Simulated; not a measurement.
# Layer-resolved density of states of 1T-NbTe₂ under Sb₂Se₃ quintuple layer

The density of states of 1T-NbTe₂ under Sb₂Se₃ quintuple layer, projected onto the atoms of each layer (PBE-D3(BJ), 12 × 12 k-points in the plane). Symbols along the top name the layers, the dashed line is the Fermi level. The brightest or darkest 1 % of values share one colour.

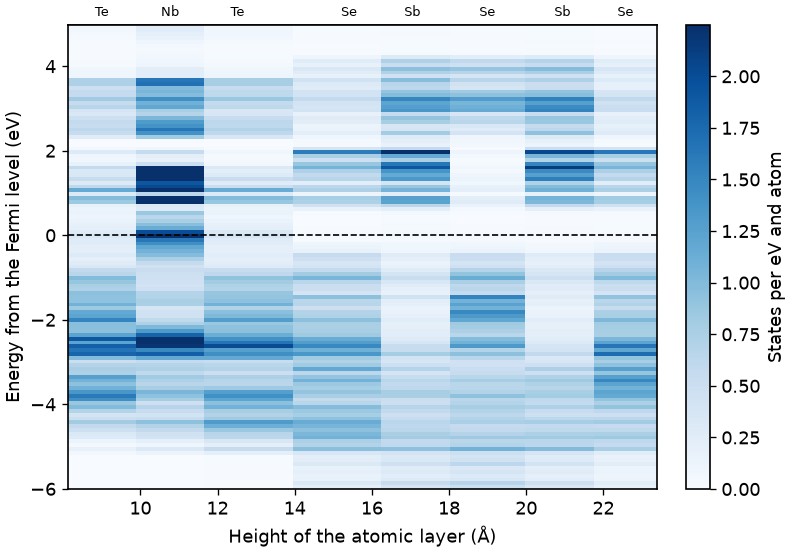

Within 1 eV of the Fermi level the Nb layer at 10.8 Å has the most states, 1.15 per eV and atom, and the Se layer at 19.0 Å the fewest, 0.21. Spin–orbit coupling is left out. Both sheets share one cell in the plane, so at least one of them is strained.

Unless a measurement is named, the values are calculated.

Run time: 35 s on 4 threads of Intel Xeon Platinum 8488C (Sapphire Rapids), shared host (SCF, bands and DOS, PBE-D3(BJ), NbSb2Te2Se3, 8 atoms, k-mesh 12×12×1, cutoff 420 eV).
